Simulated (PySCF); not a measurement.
C4H11NO2Si3 (SMILES O=C(O)C#CC[SiH2]N([SiH3])[SiH3])

The calculation's input:

```
{"job": {"kind": "nmr", "xc": "PBE0", "basis": "pcSseg-1"}, "charge": 0, "multiplicity": 1}
O      5.084433     0.213310    -1.438355
C      4.537875     0.208030    -0.363528
O      5.158881     0.579321     0.772118
C      3.183588    -0.180307    -0.130891
C      2.041107    -0.536801     0.016692
C      0.679086    -0.912417     0.201899
Si    -0.446132     0.625646     0.032213
N     -2.100314     0.134744     0.249448
Si    -2.611183    -1.513378    -0.053452
Si    -3.269807     1.410449     0.506093
H      6.072488     0.834464     0.571414
H      0.404003    -1.658698    -0.542789
H      0.554500    -1.353480     1.190960
H     -0.249102     1.218975    -1.296144
H     -0.093340     1.575215     1.090153
H     -4.067722    -1.551008     0.015904
H     -2.020842    -2.371845     0.978027
H     -2.157513    -1.928782    -1.384156
H     -2.648128     2.406813     1.374133
H     -3.625919     2.008619    -0.782738
H     -4.434879     0.808072     1.147230
```

Run with:

```sh
OMP_NUM_THREADS=1 python probes_run.py task.json out
```

Geometry: GFN2-xTB.

Computed with PBE0/pcSseg-1, SCF density, gas phase, non-relativistic in PySCF 2.14.0.

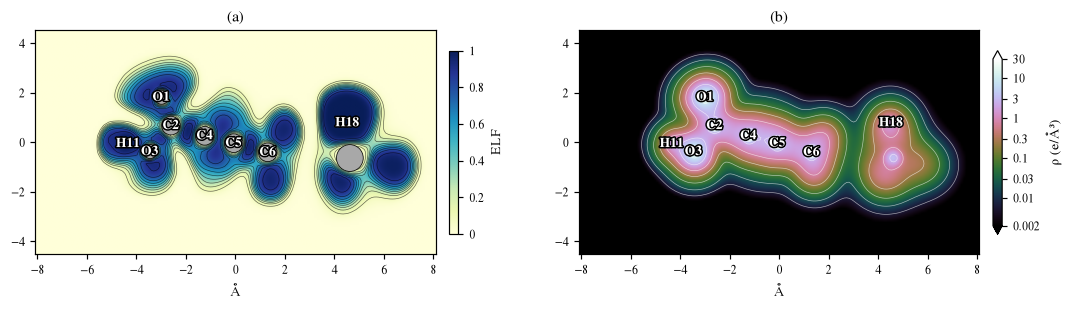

Figure 1. (a) ELF; (b) electron density on the plane of atoms O1, C2 and O3. Grey discs cover the atomic cores in the ELF map.

### What does the map show?

The plane passes through O, C and H nuclei. C–O (1.21 Å): the density is about 3.3 e/Å³ at the midpoint; the ELF peaks at about 0.85 between the atoms: a multiple bond. C–C (1.21 Å): ρ is about 2.7 e/Å³ halfway; the ELF peaks at about 0.85 between the atoms; a multiple bond. O–H (0.97 Å): ρ at the midpoint is about 3.7 e/Å³; the ELF climbs to about 1 towards the hydrogen, as it does in any bond to H: an ordinary covalent bond to hydrogen. C–O (1.35 Å): ρ at the midpoint is about 2.4 e/Å³, with its minimum of 2.1 e/Å³ about 0.5 Å from C; the ELF peaks at about 0.90 between the atoms (a polar covalent bond). The ELF also peaks beside O3 and O1, away from the bonds: lone-pair regions.

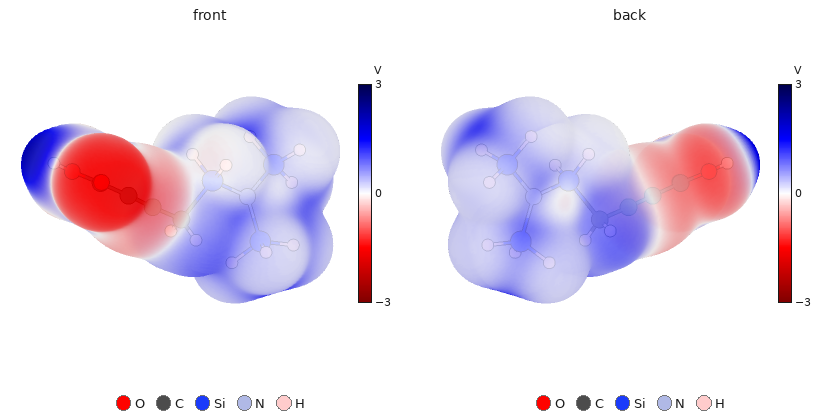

Figure 2. The electrostatic potential painted on the density surface at 0.001 e/bohr³, seen from the front and from behind; the colour scale runs from red (negative) to blue (positive).

### Where is the surface potential most negative and most positive?

The most negative region (about −1.6 V, or −37 kcal/mol for a unit charge) lies over O1, the most positive (about +2.0 V, or +46 kcal/mol for a unit charge) over H11. O1 is a likely acceptor of a hydrogen bond.

### How polar is the molecule by this calculation?

Its dipole moment is 3.06 D.

Run time: the PBE0/pcSseg-1 NMR shielding run behind this (21 atoms in its input) took 2.2 min of wall time on one thread of Arm Neoverse N1, with a peak memory of 1.1 GiB. The host was shared, so the time is rough.
